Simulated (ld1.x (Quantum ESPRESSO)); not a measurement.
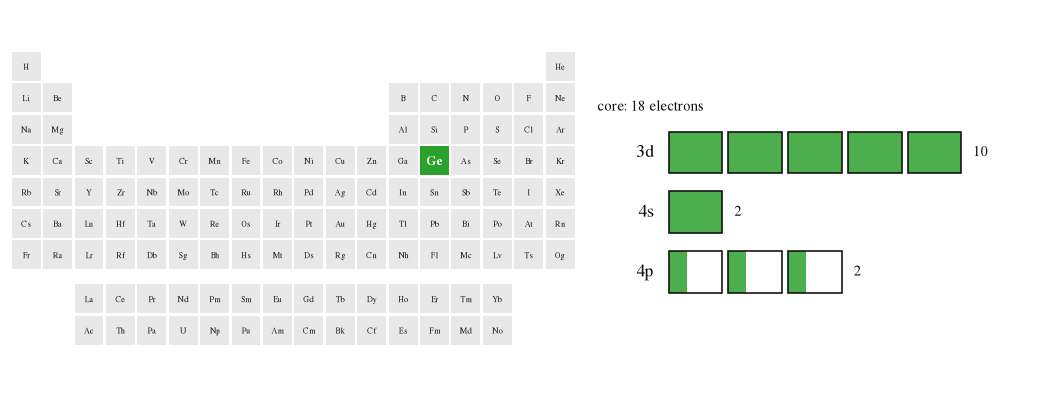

Left, the place of germanium in the periodic table; right, the valence shells of the reference configuration: a box for each of the 2l + 1 orbitals, shaded by the share of the shell that is filled, with the electron count at the right.

Pseudopotential generation: Ge (part 1 of 2)

- system: germanium (Ge, Z = 32), core [Ar], reference valence 3d10 4s2 4p2, valence charge 14.
- method: TM potential, PBEsol, scalar-relativistic, made with ld1.x (Quantum ESPRESSO) 7.5

Results in brief:

- outcome: generated, with a ghost state
- cutoffs needed: 180 Ry and 300 Ry (the cutoffs, on a coarse ladder, from which the occupation-weighted sum of valence levels, in a spherical-Bessel basis at the reference potential, stays within 10 and 1 mRy of its value at 400 Ry); ghost states and empty shells don't enter this sum
- ghost test: ghost states below the valence levels: s at -305.0 eV, p at -104.0 eV (spherical-Bessel basis up to 400 Ry, 20 bohr box)
- configuration tests: 2 of 7 tests not solved
- largest excitation error among the tests solved: -14 meV (all-electron minus pseudo) for 3d10 4s1 4p0
- range over which the phases arctan(r u′/u) at the test radius agree within 0.05 rad (a looser test near the poles than one of phase shifts): s: up to about 2.5 Ry; p: up to about 4.4 Ry; d: up to about 0.6 Ry
- hardware: 1 CPU thread, shared host
- wall time: 2.5 s

Notes:

The potential has a bound ghost state, so it can't be used as it stands.

Input:
```
 &input
   title='Ge', zed=32., rel=1, dft='PBESOL', iswitch=3,
   config='[Ar] 3d10 4s2 4p2',
   nld=3, rlderiv=2.35, eminld=-4.0, emaxld=5.0, deld=0.02
 /
 &inputp
   pseudotype=2, tm=.true., lloc=2,
   nlcc=.true., new_core_ps=.true., rcore=1.35,
   file_pseudopw='Ge.UPF', file_wfcaegen='ae.wfc', file_wfcncgen='nc.wfc', file_beta='beta', file_chi='chi'
 /
3
4S  1  0   2.00   0.00  1.90  1.90  0.0
4P  2  1   2.00   0.00  2.15  2.15  0.0
3D  3  2  10.00   0.00  1.30  1.30  0.0
 &test
   configts(1)='3d10 4s2 4p2'
 /
```

Input of the test run:
```
 &input
   title='Ge', zed=32., rel=1, dft='PBESOL', iswitch=2,
   config='[Ar] 3d10 4s2 4p2'
 /
 &test
   file_pseudo='Ge.UPF', nconf=8,
   configts(1)='3d10 4s2 4p2',
   configts(2)='3d10 4s2 4p1',
   configts(3)='3d10 4s2 4p0',
   configts(4)='3d10 4s1 4p0',
   configts(5)='3d10 4s1 4p3',
   configts(6)='3d10 4s2 4p2.3',
   configts(7)='3d9 4s2 4p3',
   configts(8)='3d9 4s2 4p2'
 /
```

Launched with:
```bash
ld1.x < Ge.in > Ge.out
```

Output:
```
     Program LD1 v.7.5
     --------------------------- All-electron run ----------------------------

     Ge
     scalar relativistic calculation

     atomic number is 32.00
     dft =PBESOL   lsd =0 sic =0 latt =0  beta=0.20 tr2=1.0E-14
     Exchange-correlation= PBESOL
                           (   1   4  10   8   0   0   0)
     mesh =1207 r(mesh) = 100.41023 a.u. xmin = -7.00 dx = 0.01250
     1 Ry =  13.60569312 eV, c = 137.03599908

     n l     nl                  e(Ry)          e(Ha)          e(eV)
     1 0     1S 1( 2.00)      -804.9585      -402.4792    -10952.0180
     2 0     2S 1( 2.00)      -100.7399       -50.3699     -1370.6359
     2 1     2P 1( 6.00)       -88.0571       -44.0285     -1198.0777
     3 0     3S 1( 2.00)       -12.3563        -6.1782      -168.1161
     3 1     3P 1( 6.00)        -8.4836        -4.2418      -115.4256
     3 2     3D 1(10.00)        -2.1544        -1.0772       -29.3123
     4 0     4S 1( 2.00)        -0.8631        -0.4316       -11.7433
     4 1     4P 1( 2.00)        -0.2864        -0.1432        -3.8968

     final scf error:  9.8E-15 reached in  36 iterations

     Etot =   -4194.589934 Ry,   -2097.294967 Ha,  -57070.303424 eV

     Ekin =    4270.140783 Ry,    2135.070392 Ha,   58098.225088 eV
     Encl =  -10112.824798 Ry,   -5056.412399 Ha, -137591.990814 eV
     Eh   =    1803.960466 Ry,     901.980233 Ha,   24544.132508 eV
     Exc  =    -155.866385 Ry,     -77.933193 Ha,   -2120.670205 eV

     normalization and overlap integrals

     s(1S/1S) =  1.000000  <r> =   0.0470  <r2> =    0.0030  r(max) =   0.0309
     s(2S/2S) =  1.000000  <r> =   0.2102  <r2> =    0.0521  r(max) =   0.1754
     s(2P/2P) =  1.000000  <r> =   0.1838  <r2> =    0.0414  r(max) =   0.1418
     s(3S/3S) =  1.000000  <r> =   0.6247  <r2> =    0.4503  r(max) =   0.5402
     s(3P/3P) =  1.000000  <r> =   0.6474  <r2> =    0.4936  r(max) =   0.5402
     s(3D/3D) =  1.000000  <r> =   0.7368  <r2> =    0.6976  r(max) =   0.5012
     s(4S/4S) =  1.000000  <r> =   2.1153  <r2> =    5.1783  r(max) =   1.7494
     s(4P/4P) =  1.000000  <r> =   2.8834  <r2> =    9.9356  r(max) =   2.2184

     ------------------------ End of All-electron run ------------------------

     --------------------- Generating NC pseudopotential ---------------------

      Generating local pot.: lloc=2, matching radius rcloc =   1.3000

      Computing core charge for nlcc:

       r > 1.36 : true rho core
      Core charge pseudized with two Bessel functions
      Integrated core pseudo-charge :   3.51

      Wfc   4S  rcut= 1.886  Using Troullier-Martins method

      Wfc   4P  rcut= 2.137  Using Troullier-Martins method

     ------------------- End of pseudopotential generation -------------------

     --------------------------- All-electron run ----------------------------

     Ge
     scalar relativistic calculation

     atomic number is 32.00
     dft =PBESOL   lsd =0 sic =0 latt =0  beta=0.20 tr2=1.0E-14
     Exchange-correlation= PBESOL
                           (   1   4  10   8   0   0   0)
     mesh =1207 r(mesh) = 100.41023 a.u. xmin = -7.00 dx = 0.01250
     1 Ry =  13.60569312 eV, c = 137.03599908

     n l     nl                  e(Ry)          e(Ha)          e(eV)
     1 0     1S 1( 2.00)      -804.9585      -402.4792    -10952.0180
     2 0     2S 1( 2.00)      -100.7399       -50.3699     -1370.6359
     2 1     2P 1( 6.00)       -88.0571       -44.0285     -1198.0777
     3 0     3S 1( 2.00)       -12.3563        -6.1782      -168.1161
     3 1     3P 1( 6.00)        -8.4836        -4.2418      -115.4256
     3 2     3D 1(10.00)        -2.1544        -1.0772       -29.3123
     4 0     4S 1( 2.00)        -0.8631        -0.4316       -11.7433
     4 1     4P 1( 2.00)        -0.2864        -0.1432        -3.8968

     final scf error:  9.8E-15 reached in  36 iterations

     Etot =   -4194.589934 Ry,   -2097.294967 Ha,  -57070.303424 eV

     Ekin =    4270.140783 Ry,    2135.070392 Ha,   58098.225088 eV
     Encl =  -10112.824798 Ry,   -5056.412399 Ha, -137591.990814 eV
     Eh   =    1803.960466 Ry,     901.980233 Ha,   24544.132508 eV
     Exc  =    -155.866385 Ry,     -77.933193 Ha,   -2120.670205 eV

     normalization and overlap integrals

     s(1S/1S) =  1.000000  <r> =   0.0470  <r2> =    0.0030  r(max) =   0.0309
     s(2S/2S) =  1.000000  <r> =   0.2102  <r2> =    0.0521  r(max) =   0.1754
     s(2P/2P) =  1.000000  <r> =   0.1838  <r2> =    0.0414  r(max) =   0.1418
     s(3S/3S) =  1.000000  <r> =   0.6247  <r2> =    0.4503  r(max) =   0.5402
     s(3P/3P) =  1.000000  <r> =   0.6474  <r2> =    0.4936  r(max) =   0.5402
     s(3D/3D) =  1.000000  <r> =   0.7368  <r2> =    0.6976  r(max) =   0.5012
     s(4S/4S) =  1.000000  <r> =   2.1153  <r2> =    5.1783  r(max) =   1.7494
     s(4P/4P) =  1.000000  <r> =   2.8834  <r2> =    9.9356  r(max) =   2.2184

     ------------------------ End of All-electron run ------------------------

     Computing logarithmic derivative in   2.34676
     Computing logarithmic derivative in   2.34676
     Computing the partial wave expansion
     R is outside the sphere for l=    0 j= 0.00
     R is outside the sphere for l=    1 j= 0.00
       no projector for channel:   2

     ---------------------- Testing the pseudopotential ----------------------

     Ge
     scalar relativistic calculation

     atomic number is 32.00   valence charge is 14.00
     dft =PBESOL   lsd =0 sic =0 latt =0  beta=0.20 tr2=1.0E-14
     mesh =1207 r(mesh) = 100.41023 xmin = -7.00 dx = 0.01250

     n l     nl             e AE (Ry)        e PS (Ry)    De AE-PS (Ry)
     3 2     3D   1(10.00)       -2.15441       -2.15442        0.00001
     1 0     4S   1( 2.00)       -0.86312       -0.86312        0.00000
     2 1     4P   1( 2.00)       -0.28641       -0.28641        0.00000

     eps = 8.4E-15  iter = 23

     Etot =   -4194.589934 Ry,   -2097.294967 Ha,  -57070.303424 eV
     Etotps =  -185.125297 Ry,     -92.562648 Ha,   -2518.757980 eV

     Ekin =     215.490575 Ry,     107.745287 Ha,    2931.898629 eV
     Encl =    -533.124676 Ry,    -266.562338 Ha,   -7253.530742 eV
     Ehrt =     161.220035 Ry,      80.610017 Ha,    2193.510318 eV
     Ecxc =     -31.166014 Ry,     -15.583007 Ha,    -424.035217 eV
     (Ecc =      -4.954913 Ry,      -2.477456 Ha,     -67.415021 eV)
     Epseu=       2.454784 Ry,       1.227392 Ha,      33.399032 eV

     ---------------------- End of pseudopotential test ----------------------
```

Output of the test run (extracts):
```
     ---------------------- Testing the pseudopotential ----------------------

     Ge
     scalar relativistic calculation

     atomic number is 32.00   valence charge is 14.00
     dft =PBESOL   lsd =0 sic =0 latt =0  beta=0.20 tr2=1.0E-14
     mesh =1207 r(mesh) = 100.41023 xmin = -7.00 dx = 0.01250

     n l     nl             e AE (Ry)        e PS (Ry)    De AE-PS (Ry)
     3 2     3D   1(10.00)       -2.15441       -2.15442        0.00001
     1 0     4S   1( 2.00)       -0.86312       -0.86312        0.00000
     2 1     4P   1( 2.00)       -0.28641       -0.28641        0.00000

     eps = 9.3E-15  iter = 23

     Etot =   -4194.589934 Ry,   -2097.294967 Ha,  -57070.303424 eV
     Etotps =  -185.125297 Ry,     -92.562649 Ha,   -2518.757981 eV

     Ekin =     215.490575 Ry,     107.745287 Ha,    2931.898628 eV
     Encl =    -533.124676 Ry,    -266.562338 Ha,   -7253.530743 eV
     Ehrt =     161.220035 Ry,      80.610017 Ha,    2193.510318 eV
     Ecxc =     -31.166014 Ry,     -15.583007 Ha,    -424.035217 eV
     (Ecc =      -4.954913 Ry,      -2.477456 Ha,     -67.415021 eV)
     Epseu=       2.454784 Ry,       1.227392 Ha,      33.399032 eV

     ---------------------- End of pseudopotential test ----------------------

     ---------------------- Testing the pseudopotential ----------------------

     Ge
     scalar relativistic calculation

     atomic number is 32.00   valence charge is 14.00
     dft =PBESOL   lsd =0 sic =0 latt =0  beta=0.20 tr2=1.0E-14
     mesh =1207 r(mesh) = 100.41023 xmin = -7.00 dx = 0.01250

     n l     nl             e AE (Ry)        e PS (Ry)    De AE-PS (Ry)
     3 2     3D   1(10.00)       -2.81776       -2.81354       -0.00422
     1 0     4S   1( 2.00)       -1.46208       -1.46190       -0.00018
     2 1     4P   1( 1.00)       -0.82733       -0.82729       -0.00005

     eps = 6.5E-15  iter = 24

     Etot =   -4194.042153 Ry,   -2097.021076 Ha,  -57062.850477 eV
     Etotps =  -184.577466 Ry,     -92.288733 Ha,   -2511.304357 eV
     dEtot_ae =       0.547781 Ry
     dEtot_ps =       0.547831 Ry,   Delta E=      -0.000050 Ry

     Ekin =     215.243873 Ry,     107.621937 Ha,    2928.542088 eV
     Encl =    -524.018181 Ry,    -262.009091 Ha,   -7129.630563 eV
     Ehrt =     152.491118 Ry,      76.245559 Ha,    2074.747353 eV
     Ecxc =     -30.735432 Ry,     -15.367716 Ha,    -418.176852 eV
     (Ecc =      -4.954913 Ry,      -2.477456 Ha,     -67.415021 eV)
     Epseu=       2.441156 Ry,       1.220578 Ha,      33.213616 eV

     ---------------------- End of pseudopotential test ----------------------

     ---------------------- Testing the pseudopotential ----------------------

     Ge
     scalar relativistic calculation

     atomic number is 32.00   valence charge is 14.00
     dft =PBESOL   lsd =0 sic =0 latt =0  beta=0.20 tr2=1.0E-14
     mesh =1207 r(mesh) = 100.41023 xmin = -7.00 dx = 0.01250

     n l     nl             e AE (Ry)        e PS (Ry)    De AE-PS (Ry)
     3 2     3D   1(10.00)       -3.61817       -3.60607       -0.01211  !
     1 0     4S   1( 2.00)       -2.15220       -2.15200       -0.00020
     2 1     4P   1( 0.00)       -1.45534       -1.45541        0.00007

     eps = 7.6E-15  iter = 20

     Etot =   -4192.906700 Ry,   -2096.453350 Ha,  -57047.401848 eV
     Etotps =  -183.441873 Ry,     -91.720936 Ha,   -2495.853829 eV
     dEtot_ae =       1.683235 Ry
     dEtot_ps =       1.683424 Ry,   Delta E=      -0.000189 Ry

     Ekin =     214.939582 Ry,     107.469791 Ha,    2924.401990 eV
     Encl =    -513.195369 Ry,    -256.597685 Ha,   -6982.378705 eV
     Ehrt =     142.717708 Ry,      71.358854 Ha,    1941.773343 eV
     Ecxc =     -30.238737 Ry,     -15.119369 Ha,    -411.418977 eV
     (Ecc =      -4.954913 Ry,      -2.477456 Ha,     -67.415021 eV)
     Epseu=       2.334943 Ry,       1.167472 Ha,      31.768520 eV

     ---------------------- End of pseudopotential test ----------------------

     ---------------------- Testing the pseudopotential ----------------------

     Ge
     scalar relativistic calculation

     atomic number is 32.00   valence charge is 14.00
     dft =PBESOL   lsd =0 sic =0 latt =0  beta=0.20 tr2=1.0E-14
     mesh =1207 r(mesh) = 100.41023 xmin = -7.00 dx = 0.01250

     n l     nl             e AE (Ry)        e PS (Ry)    De AE-PS (Ry)
     3 2     3D   1(10.00)       -4.63902       -4.62242       -0.01659  !
     1 0     4S   1( 1.00)       -2.96839       -2.97022        0.00183
     2 1     4P   1( 0.00)       -2.20180       -2.20299        0.00119

     eps = 2.5E-15  iter = 19

     Etot =   -4190.349829 Ry,   -2095.174914 Ha,  -57012.613850 eV
     Etotps =  -180.884187 Ry,     -90.442094 Ha,   -2461.054740 eV
     dEtot_ae =       4.240105 Ry
     dEtot_ps =       4.241110 Ry,   Delta E=      -0.001004 Ry

     Ekin =     215.729627 Ry,     107.864813 Ha,    2935.151098 eV
     Encl =    -499.547165 Ry,    -249.773583 Ha,   -6796.685428 eV
     Ehrt =     131.130961 Ry,      65.565480 Ha,    1784.127612 eV
     Ecxc =     -29.588510 Ry,     -14.794255 Ha,    -402.572181 eV
     (Ecc =      -4.954913 Ry,      -2.477456 Ha,     -67.415021 eV)
     Epseu=       1.390900 Ry,       0.695450 Ha,      18.924158 eV

     ---------------------- End of pseudopotential test ----------------------

     ---------------------- Testing the pseudopotential ----------------------

     Ge
     scalar relativistic calculation

     atomic number is 32.00   valence charge is 14.00
     dft =PBESOL   lsd =0 sic =0 latt =0  beta=0.20 tr2=1.0E-14
     mesh =1207 r(mesh) = 100.41023 xmin = -7.00 dx = 0.01250

     n l     nl             e AE (Ry)        e PS (Ry)    De AE-PS (Ry)
     3 2     3D   1(10.00)       -2.28231       -2.28489        0.00258
     1 0     4S   1( 1.00)       -0.93340       -0.93361        0.00021
     2 1     4P   1( 3.00)       -0.33722       -0.33714       -0.00009

     eps = 6.8E-15  iter = 19

     Etot =   -4194.003346 Ry,   -2097.001673 Ha,  -57062.322480 eV
     Etotps =  -184.538526 Ry,     -92.269263 Ha,   -2510.774551 eV
     dEtot_ae =       0.586589 Ry
     dEtot_ps =       0.586771 Ry,   Delta E=      -0.000183 Ry

     Ekin =     216.370488 Ry,     108.185244 Ha,    2943.870466 eV
     Encl =    -531.468485 Ry,    -265.734243 Ha,   -7230.997117 eV
     Ehrt =     159.650404 Ry,      79.825202 Ha,    2172.154407 eV
     Ecxc =     -31.050947 Ry,     -15.525474 Ha,    -422.469662 eV
     (Ecc =      -4.954913 Ry,      -2.477456 Ha,     -67.415021 eV)
     Epseu=       1.960014 Ry,       0.980007 Ha,      26.667355 eV

     ---------------------- End of pseudopotential test ----------------------
```

(Continued in part 2.)
